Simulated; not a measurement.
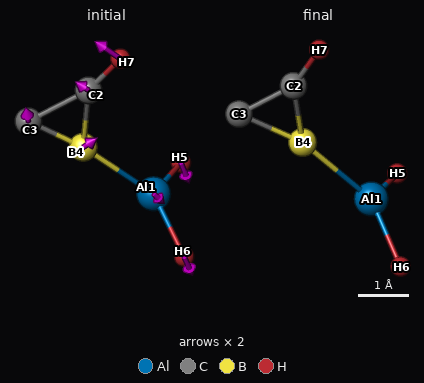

The structure of C₂H₃AlB (multiplicity 2) before (left) and after (right) a relaxation, at one scale. The purple arrows give the displacements, magnified 2 times.

The picture is a ball-and-stick view, seen from a free direction.



Theory: UKS PBE-D4/def2-SVP. Settings: force threshold 0.03 eV/Å; at most 250 steps.

**Describe what moved and what it gained.**

After 5 geometry steps the energy has fallen by 1.360 eV. The largest force component goes from 6.4 to 0.02 eV/Å. The atom that moves furthest after the best rigid fit is H7 (0.37 Å). Largest moves by element: H 0.37 Å, C 0.20 Å, B 0.20 Å, Al 0.18 Å. Among the contacts that change: C3–B4 1.320 → 1.506 Å, Al1–B4 1.921 → 2.088 Å, C2–C3 1.458 → 1.325 Å, C2–H7 1.060 → 1.099 Å. Bond angles that change, for instance: Al1–B4–C2 128.5° → 145.4°, C3–C2–B4 52.0° → 62.5°, C2–B4–C3 60.5° → 51.3°.

Cost: the run behind this (7 atoms in its input) took 12 s of wall time on 2 threads of Arm Neoverse V1. Command: `dft run in.yaml --threads 2 --pin off --events-out ev --progress --plain --max-ram 4352MiB`. The host was shared, so the time is rough. The program was a development build.
